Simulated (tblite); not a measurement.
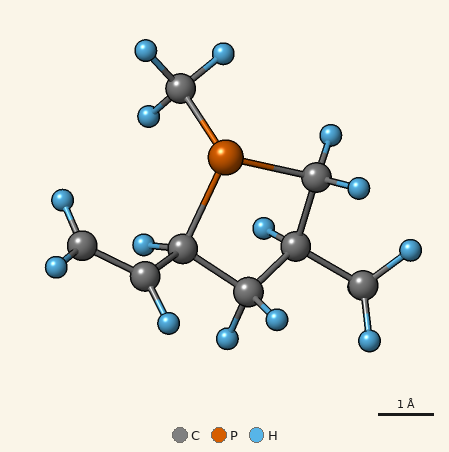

Starting structure of C₈H₁₅P. Style: ball-and-stick. Shown at a tilt.

Computed with GFN2-xTB geometry optimisation, gas phase in tblite.

```xyz
24

C     3.0196   -0.1002   -1.7878
C     1.9020   -0.7891   -1.5395
C     1.0079   -0.3564   -0.4441
C    -0.1358   -1.2778   -0.1862
C    -1.2011   -0.5410    0.5589
C    -2.3970   -1.3895    0.9208
C    -1.6172    0.6535   -0.3074
P     0.0773    1.2045   -0.8853
C     0.6011    2.5686    0.2360
H     3.6485   -0.4463   -2.5786
H     3.1980    0.7757   -1.1840
H     1.6524   -1.7007   -2.1106
H     1.5902   -0.1876    0.4693
H    -0.4790   -1.8540   -1.0650
H     0.2584   -2.0707    0.5227
H    -0.7828   -0.1320    1.5090
H    -2.4611   -1.3889    2.0309
H    -2.3369   -2.4156    0.5113
H    -3.2863   -0.8593    0.4934
H    -2.2553    0.3530   -1.1473
H    -2.0628    1.3969    0.3713
H     1.1315    2.1411    1.1080
H     1.2246    3.3239   -0.2846
H    -0.3082    3.1117    0.6296
```

Where does the relaxation end?

Answer. The energy falls by 1.071 eV in 139 geometry steps. H11 moves most after the best rigid fit: 1.03 Å. Largest moves by element: H 1.03 Å, C 0.43 Å, P 0.34 Å. Near-neighbour distances that change, for instance: C4–H15 1.134 → 1.092 Å, C3–C4 1.491 → 1.531 Å, C3–P8 1.870 → 1.902 Å, C6–H19 1.120 → 1.088 Å. Among the angles between lasting bonds that change: C3–P8–C9 109.5° → 98.0°, H10–C1–H11 125.5° → 116.2°, C5–C7–P8 99.1° → 108.2°. Among other motions, torsion angles change about C5–C6 by about 55°, C2–C3 by about 45°, P8–C9 by about 45°.

Step by step:

| step | E − E(0), eV |
| --- | --- |
| 0 | 0.0000 |
| 1 | -0.3656 |
| 2 | -0.5360 |
| 3 | -0.6338 |
| 4 | -0.6866 |
| 5 | -0.7192 |
| 6 | -0.7446 |
| 7 | -0.7698 |
| 8 | -0.7895 |
| 9 | -0.8024 |
| 10 | -0.8101 |
| 17 | -0.8396 |
| 24 | -0.8524 |
| 30 | -0.8657 |
| 37 | -0.8636 |
| 44 | -0.9565 |
| 51 | -1.0009 |
| 58 | -1.0213 |
| 64 | -1.0329 |
| 71 | -1.0431 |
| 78 | -1.0549 |
| 85 | -1.0609 |
| 91 | -1.0626 |
| 98 | -1.0642 |
| 105 | -1.0656 |
| 112 | -1.0675 |
| 119 | -1.0687 |
| 125 | -1.0697 |
| 132 | -1.0710 |
| 139 | -1.0713 |

The structure at the end:

```xyz
24

C     3.1639   -0.4762   -1.6521
C     1.8468   -0.5780   -1.6523
C     0.9636   -0.1106   -0.5490
C    -0.0162   -1.1862   -0.0740
C    -1.1668   -0.4814    0.6405
C    -2.3049   -1.4286    0.9998
C    -1.6218    0.6226   -0.3141
P    -0.1071    1.3517   -1.1265
C     0.3716    2.5603    0.1961
H     3.7642   -0.8144   -2.4793
H     3.6982   -0.0453   -0.8205
H     1.3343   -1.0113   -2.5023
H     1.5784    0.2377    0.2883
H    -0.4106   -1.7302   -0.9360
H     0.4868   -1.9022    0.5788
H    -0.7824   -0.0297    1.5618
H    -1.9575   -2.2011    1.6828
H    -2.6948   -1.9104    0.1051
H    -3.1168   -0.8854    1.4791
H    -2.2482    0.1940   -1.1017
H    -2.1991    1.4039    0.1823
H     0.2742    2.1331    1.1928
H     1.4014    2.8711    0.0294
H    -0.2694    3.4364    0.1117
```

The end point in the same view:

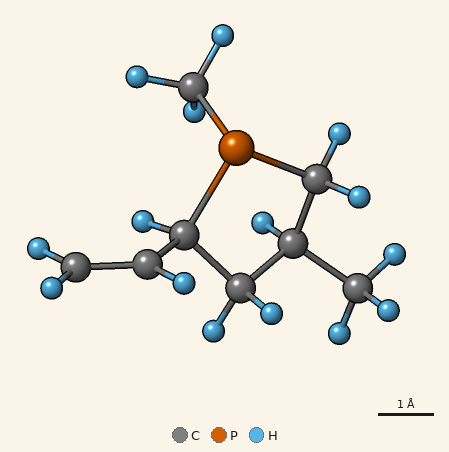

Timing: the GFN2-xTB geometry optimisation behind this (24 atoms in its input) took 3.9 s on one thread of AMD EPYC, with a peak memory of 0.18 GiB. The host was shared, so the time is rough.
